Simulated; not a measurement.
**Single-point calculation, with input and output: Sr2CdAgC6N6**

Sr2CdAgC6N6 (16 atoms in the cell), computed with DFT, PBE, plane waves, PAW, no spin polarisation.

The structure was made by a generator, so it may or may not be a known phase.

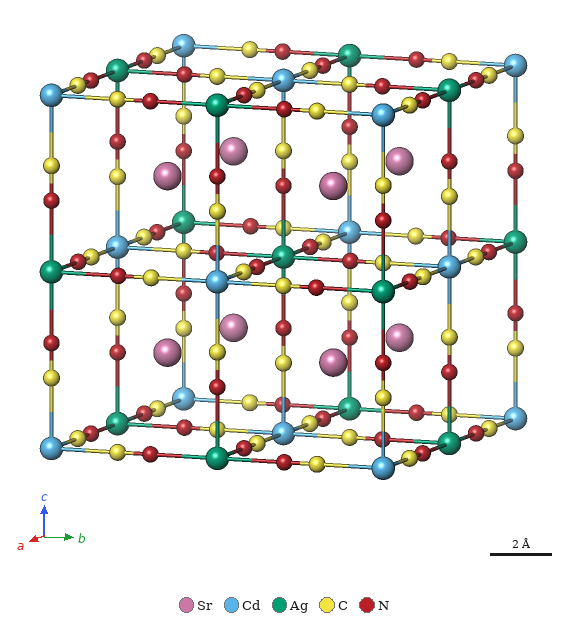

Figure 1. The structure as given in the input (ball-and-stick view of the cell 4 times as large as that of the calculation, set on its symmetry axes, seen slightly off an axis). An atom can appear more than once, as a periodic image.

Key numbers:

- outcome: converged
- space group (tolerance 0.01 Å): Fm-3m (225)
- electrons treated: 113
- free energy: −26734.6577 eV
- Fermi energy: 3.538 eV
- gap on the k-point mesh: none (metallic)
- pressure: 0.00 GPa
- largest force (length of the vector): 0.001 eV/Å
- hardware: 1 thread of Arm Neoverse N1, 54 GiB of memory available, shared host
- wall time: 1.7 min
- peak memory: 0.95 GiB

Notes:

Settings chosen away from the usual ones: accuracy set to high; basis.ecutwfc removed. The cell holds an odd number of electrons but the run has no spin polarisation, so a band is left half filled.

Input:
```yaml
crystal:
  lattice:
    - [0.0, 5.9290585397, 5.9290585397]
    - [5.9290585397, 0.0, 5.9290585397]
    - [5.9290585397, 5.9290585397, 0.0]
  atoms:
    - { symbol: Sr, position: [0.25, 0.25, 0.25] }
    - { symbol: Sr, position: [0.75, 0.75, 0.75] }
    - { symbol: Cd, position: [0.0, 0.0, 0.0] }
    - { symbol: Ag, position: [0.5, 0.5, 0.5] }
    - { symbol: C, position: [0.8005796744, 0.1994203256, 0.1994203256] }
    - { symbol: C, position: [0.1994203256, 0.8005796744, 0.1994203256] }
    - { symbol: C, position: [0.1994203256, 0.1994203256, 0.8005796744] }
    - { symbol: C, position: [0.1994203256, 0.8005796744, 0.8005796744] }
    - { symbol: C, position: [0.8005796744, 0.1994203256, 0.8005796744] }
    - { symbol: C, position: [0.8005796744, 0.8005796744, 0.1994203256] }
    - { symbol: "N", position: [0.7016685634, 0.2983314366, 0.2983314366] }
    - { symbol: "N", position: [0.2983314366, 0.7016685634, 0.2983314366] }
    - { symbol: "N", position: [0.2983314366, 0.2983314366, 0.7016685634] }
    - { symbol: "N", position: [0.2983314366, 0.7016685634, 0.7016685634] }
    - { symbol: "N", position: [0.7016685634, 0.2983314366, 0.7016685634] }
    - { symbol: "N", position: [0.7016685634, 0.7016685634, 0.2983314366] }
kpoints:
  mp_grid: { grid: [6, 6, 6] }
hamiltonian:
  xc: pbe
scf:
  occupations: { method: gaussian, width: 0.1 }
output:
  forces: true
  eigenvalues: true
  stress: true
accuracy: high
```

Launch command:
```bash
dft run input.yaml --threads 1 --pin off --max-ram 2560MiB --backend cpu --events-out ev --progress --plain --runs-dir out
```

What the program printed:
```
Engine: dft, aarch64-unknown-linux-gnu
Pseudopotentials: kind: paw
Pseudopotential: Sr, paw, valence charge 10, recommended cutoff 420 eV (normal), Sr.paw
Pseudopotential: Cd, paw, valence charge 20, recommended cutoff 420 eV (normal), Cd.paw
Pseudopotential: Ag, paw, valence charge 19, recommended cutoff 420 eV (normal), Ag.paw
Pseudopotential: C, paw, valence charge 4, recommended cutoff 420 eV (normal), C.paw
Pseudopotential: N, paw, valence charge 5, recommended cutoff 420 eV (normal), N.paw
Functional definition: PBE
  parameter kappa = 0.804
  parameter beta = 0.06672455060314922
  exchange = pbe_x(kappa = kappa, mu = beta*pi^2/3)
  correlation = pbe_c(beta = beta)
Crystal: 16 atoms, lattice volume = 416.857 Å³
Basis set: ecut = 420 eV, 8099 PW (Γ), exchange–correlation on 144×144×144 points (8 copies of the dense FFT grid, shifted against one another)
Bands: 73, of which v1, the nominal top of the filled ones, is band 57 counted from 1 (56 counted from 0)
Symmetry: 48 space group operations
Space group: Fm-3m (ITA 225), of the structure as read, at distance tolerance 7.5e-5 Å
k-points: 16 of 216
Non-local potential: Sr, projectors of the file, l = 0: 3, l = 1: 2, l = 2: 2
Non-local potential: Cd, projectors of the file, l = 0: 3, l = 1: 2, l = 2: 2, l = 3: 1
Non-local potential: Ag, projectors of the file, l = 0: 3, l = 1: 2, l = 2: 2, l = 3: 1
Non-local potential: C, projectors of the file, l = 0: 2, l = 1: 2, l = 2: 1
Non-local potential: N, projectors of the file, l = 0: 2, l = 1: 2, l = 2: 1
PAW form: soft (Blöchl's): semilocal exchange-correlation on the pseudo side does not see the compensation charge
PAW one-centre angular grid: Sr, 110 points (default); XC on 64 Gauss nodes
PAW one-centre angular grid: Cd, 590 points (default); XC on 64 Gauss nodes
PAW one-centre angular grid: Ag, 590 points (default); XC on 64 Gauss nodes
PAW one-centre angular grid: C, 110 points (default); XC on 64 Gauss nodes
PAW one-centre angular grid: N, 110 points (default); XC on 64 Gauss nodes
Initial density: superposition of atomic densities (neutral atoms: chi_scale 0, normalization atom), corrected by the library's trained network
Initial wavefunctions: pseudopotential atomic-orbital guess
Functional: x = pbe(κ = 0.804, μ = 0.2195149727645171), c = pbe(β = 0.06672455060314922)
SCF iter   1: F=—  HF=-26734.643520 eV  |F-HF|=—  |Δ(HF+E_count)|=         —  Δρ=4.24e-3  dr2=9.41e-2  ethr=1.77e-3  ⟨swp⟩=13.5  Hψ=7019  notcnv=0
preconditioner: auto → LDOS  [metal: Δε(μ)=0.081 eV  Ē_g=8.611 eV  σ=0.100 eV  W_gap=0.43  n_scr=64 (ndim 8)  ℏωp=16.4 eV  f_vac=0.239  D(μ)=4.38/eV (n_scr^D=14)  β→1.0]
SCF iter   2: F=—  HF=-26734.716015 eV  |F-HF|=—  |Δ(HF+E_count)|=   7.25e-2  Δρ=6.82e-3  dr2=2.22e-1  ethr=8.33e-5  ⟨swp⟩=3.0  Hψ=2640  notcnv=0  defer=83
SCF iter   3: F=—  HF=-26734.662919 eV  |F-HF|=—  |Δ(HF+E_count)|=   5.31e-2  Δρ=2.38e-3  dr2=3.27e-2  ethr=8.33e-5  ⟨swp⟩=2.0  Hψ=2147  notcnv=0  defer=69
SCF iter   4: F=—  HF=-26734.657619 eV  |F-HF|=—  |Δ(HF+E_count)|=   5.30e-3  Δρ=8.61e-4  dr2=4.00e-3  ethr=2.90e-5  ⟨swp⟩=2.0  Hψ=2137  notcnv=0  defer=61
SCF iter   5: F=—  HF=-26734.657090 eV  |F-HF|=—  |Δ(HF+E_count)|=   5.29e-4  Δρ=2.64e-4  dr2=5.04e-4  ethr=3.54e-6  ⟨swp⟩=2.0  Hψ=1951  notcnv=0  defer=62
SCF iter   6: F=—  HF=-26734.657225 eV  |F-HF|=—  |Δ(HF+E_count)|=   1.34e-4  Δρ=1.81e-4  dr2=1.73e-4  ethr=4.46e-7  ⟨swp⟩=2.0  Hψ=1738  notcnv=0  defer=62
SCF iter   7: F=—  HF=-26734.657229 eV  |F-HF|=—  |Δ(HF+E_count)|=   4.28e-6  Δρ=4.64e-5  dr2=1.03e-5  ethr=1.53e-7  ⟨swp⟩=2.0  Hψ=1962  notcnv=0  defer=62
SCF iter   8: F=—  HF=-26734.657650 eV  |F-HF|=—  |Δ(HF+E_count)|=   4.21e-4  Δρ=1.11e-5  dr2=5.10e-7  ethr=9.10e-9  ⟨swp⟩=2.0  Hψ=1841  notcnv=0  defer=62
iter 9 met the thresholds in force, and the SCF goes on for the forces or the stress (scf.convergence.dr2_threshold)
SCF iter   9: F=-26734.657652 eV  HF=-26734.657652 eV  |F-HF|=1.21e-7  |Δ(HF+E_count)|=   1.72e-6  Δρ=2.36e-6  dr2=4.58e-8  ethr=8.85e-11  ⟨swp⟩=14.6  Hψ=6049  notcnv=0
SCF iter  10: F=—  HF=-26734.657652 eV  |F-HF|=—  |Δ(HF+E_count)|=   1.39e-7  Δρ=9.35e-7  dr2=4.51e-9  ethr=4.05e-11  ⟨swp⟩=2.6  Hψ=1850  notcnv=0
SCF iter  11: F=—  HF=-26734.657652 eV  |F-HF|=—  |Δ(HF+E_count)|=   8.79e-9  Δρ=3.06e-7  dr2=3.46e-10  ethr=3.99e-12  ⟨swp⟩=2.6  Hψ=1659  notcnv=0
SCF iter  12: F=—  HF=-26734.657652 eV  |F-HF|=—  |Δ(HF+E_count)|=  6.55e-10  Δρ=2.82e-7  dr2=3.66e-10  ethr=1.00e-12  ⟨swp⟩=6.5  Hψ=4525  notcnv=0
SCF iter  13: F=-26734.657652 eV  HF=-26734.657652 eV  |F-HF|=4.00e-11  |Δ(HF+E_count)|=  3.27e-11  Δρ=1.00e-7  dr2=7.60e-11  ethr=1.00e-12  ⟨swp⟩=3.6  Hψ=4504  notcnv=0
SCF 1 converged in 13 iterations: F = -26734.657652 eV  dr2 = 7.60e-11
  greatest PAW one-centre occupation: 1.000 electrons in one spin orbital (limit 2), on the Cd atom at site 2 (counted from 0), in its partial waves of l = 0
```

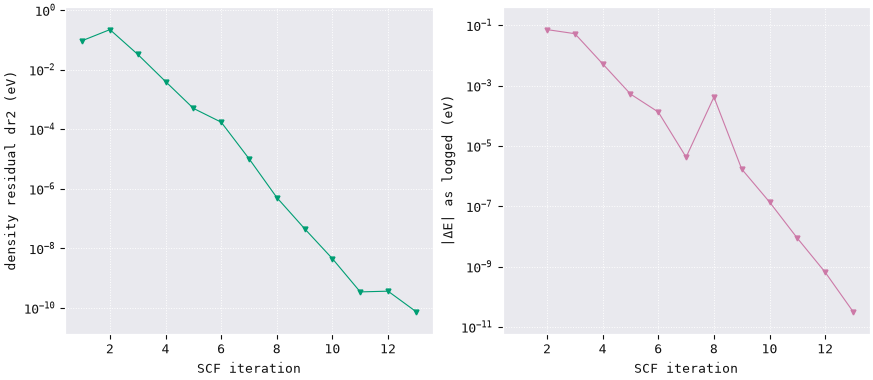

Figure 2. Convergence of the self-consistent field: density residual dr2 and size of the energy change against the SCF iteration. The residual comes down, with one marked jump up, by a factor of about 2.5, at step 2.

```
SCF converged after 13 iterations
Free energy (F): -26734.657652 eV
Harris-Foulkes:  -26734.657652 eV  (|F-HF|=4.00e-11)
Internal energy: -26734.635725 eV  (E = F + TS)
E sigma→0 (E₀):  -26734.646688 eV
Entropy (-TS):   -0.021927 eV (-1.370 meV/atom)
Fermi energy:    3.538072 eV
--- Per-component energies (eV) ---
  E_band       = -1655.658947
  E_kinetic    = 2782.694992
  E_local      = -15344.110244  (includes V_loc(G=0)·N_el)
  E_nonlocal   = 980.083733
  E_hartree    = 6337.251778
  E_xc         = -1329.662266
  E_vxc        = -1557.184157  (∫ρ·V_xc dr)
  E_paw        = -14736.242040  (= ΣΔE_a)
  E_vpaw       = -1191.648065  (= ΣTr[D̂ρ^β])
  E_aug_tail   = 0.000950  (compensation charges beyond the density's cutoff)
  E_ewald      = -5424.652628
  E_smearing   = -0.021927  (= −TS)
  E_closure    = -0.000000  (closes the sum)
  Σ components = -26734.657652   (vs F -26734.657652, Δ=0.00e0)
--- Forces (eV/Å), atoms counted from 1 ---
  atom   1  Sr     0.00000000    -0.00000000    -0.00000000
  atom   2  Sr     0.00000000     0.00000000     0.00000000
  atom   3  Cd     0.00000000    -0.00000000     0.00000000
  atom   4  Ag     0.00000000     0.00000000     0.00000000
  atom   5  C     -0.00127386    -0.00000000    -0.00000000
  atom   6  C      0.00000000    -0.00127386     0.00000000
  atom   7  C      0.00000000     0.00000000    -0.00127386
  atom   8  C      0.00127386     0.00000000     0.00000000
  atom   9  C     -0.00000000     0.00127386     0.00000000
  atom  10  C      0.00000000    -0.00000000     0.00127386
  atom  11  N      0.00064108    -0.00000000     0.00000000
  atom  12  N      0.00000000     0.00064108    -0.00000000
  atom  13  N     -0.00000000     0.00000000     0.00064108
  atom  14  N     -0.00064108     0.00000000    -0.00000000
  atom  15  N     -0.00000000    -0.00064108     0.00000000
  atom  16  N      0.00000000    -0.00000000    -0.00064108
  max |Σ_I F_I| component: 4.59e-18 eV/Å
--- Stress (GPa, compression-positive) ---
        0.002865      -0.000000       0.000000
       -0.000000       0.002865       0.000000
        0.000000       0.000000       0.002865
  P = ⅓ Tr σ = 0.0029 GPa (0.029 kbar)
--- Band table (eV; the first three rows and the last of 16) ---
  k-point 0: bands = ["-98.2764", "-86.2306", "-59.3632", "-59.3632", "-59.3632", "-49.7739", "-49.7739", "-49.7739", "-35.9370", "-35.9369", "-17.7921", "-17.7921", "-17.7921", "-17.7911", "-17.7911", "-17.7911", "-14.8533", "-14.7812", "-14.7812", "-14.7812", "-14.7596", "-14.7596", "-5.1583", "-5.1583", "-4.7740", "-4.3680", "-4.3680", "-4.3680", "-3.3900", "-3.3900", "-3.3900", "-2.9210", "-2.9210", "-2.7099", "-1.5131", "-1.5131", "-1.5131", "-1.1074", "-1.1074", "-1.1074", "-0.9551", "-0.9551", "-0.9551", "-0.6843", "-0.6843", "-0.6843", "-0.6704", "-0.6704", "-0.6704", "0.9342", "0.9342", "1.2688", "1.2688", "1.2688", "2.9175", "2.9409", "2.9409", "3.9451", "4.3832", "4.3832", "4.6466", "4.6466", "4.6466", "4.7417", "4.7417", "4.7417", "5.0259", "5.0259", "6.1672", "6.1672", "6.1672", "6.8220", "6.8220"]
  k-point 1: bands = ["-98.2764", "-86.2306", "-59.3632", "-59.3632", "-59.3632", "-49.7739", "-49.7739", "-49.7739", "-35.9370", "-35.9369", "-17.7921", "-17.7920", "-17.7920", "-17.7912", "-17.7912", "-17.7912", "-14.8490", "-14.7853", "-14.7799", "-14.7799", "-14.7609", "-14.7609", "-5.1579", "-5.1579", "-4.7266", "-4.3678", "-4.3675", "-4.3675", "-3.5873", "-3.4135", "-3.4135", "-2.8695", "-2.8695", "-2.5055", "-1.5452", "-1.5019", "-1.5019", "-1.1343", "-1.1343", "-1.1148", "-0.9812", "-0.9812", "-0.9380", "-0.8368", "-0.8368", "-0.7148", "-0.7036", "-0.5694", "-0.5694", "1.0232", "1.0232", "1.2778", "1.2793", "1.2793", "2.9059", "2.9059", "3.0303", "3.9484", "4.4184", "4.4184", "4.6650", "4.6755", "4.6755", "4.7587", "4.7587", "4.7857", "4.9818", "4.9818", "6.1822", "6.2091", "6.2091", "6.6389", "6.8152"]
  k-point 2: bands = ["-98.2764", "-86.2306", "-59.3632", "-59.3632", "-59.3632", "-49.7739", "-49.7739", "-49.7739", "-35.9370", "-35.9369", "-17.7920", "-17.7919", "-17.7919", "-17.7915", "-17.7914", "-17.7914", "-14.8385", "-14.7957", "-14.7764", "-14.7764", "-14.7643", "-14.7643", "-5.1571", "-5.1571", "-4.5983", "-4.3673", "-4.3665", "-4.3665", "-3.9013", "-3.4520", "-3.4520", "-2.7680", "-2.7680", "-2.1705", "-1.6435", "-1.4935", "-1.4935", "-1.2002", "-1.2002", "-1.1286", "-1.0694", "-1.0694", "-0.8990", "-0.8990", "-0.8908", "-0.8108", "-0.7550", "-0.5470", "-0.5470", "1.2043", "1.2043", "1.2957", "1.2999", "1.2999", "2.8236", "2.8236", "3.3184", "3.8836", "4.5210", "4.5210", "4.7287", "4.7287", "4.7500", "4.7858", "4.7858", "4.8630", "4.8789", "4.8789", "6.2239", "6.3126", "6.3126", "6.3248", "6.7833"]
  k-point 15: bands = ["-98.2764", "-86.2306", "-59.3632", "-59.3632", "-59.3632", "-49.7739", "-49.7739", "-49.7739", "-35.9369", "-35.9369", "-17.7925", "-17.7924", "-17.7920", "-17.7914", "-17.7910", "-17.7910", "-14.8258", "-14.7937", "-14.7819", "-14.7814", "-14.7706", "-14.7619", "-5.1969", "-5.1576", "-4.5158", "-4.3678", "-4.3657", "-4.3647", "-3.8086", "-3.3461", "-3.3277", "-3.2248", "-2.8287", "-2.0943", "-1.6570", "-1.6111", "-1.4376", "-1.3388", "-1.2663", "-1.2489", "-1.0469", "-1.0372", "-1.0271", "-0.9826", "-0.8885", "-0.7592", "-0.5547", "-0.3195", "-0.2501", "1.0112", "1.1353", "1.2850", "1.3240", "1.3413", "2.7566", "2.8914", "3.6958", "3.8699", "4.5496", "4.6927", "4.7564", "4.8337", "4.8441", "4.8759", "4.8867", "4.8939", "4.9516", "4.9748", "5.7175", "5.9367", "6.2280", "6.3758", "6.5391"]
```

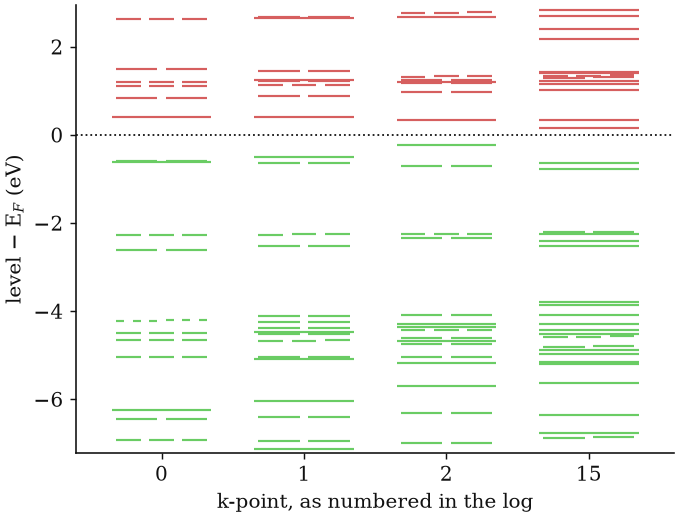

Figure 3. Kohn–Sham levels near the Fermi level (dotted) at the few k-points that the log prints; levels within 0.02 eV of each other stand side by side. The system is metallic on the full mesh.
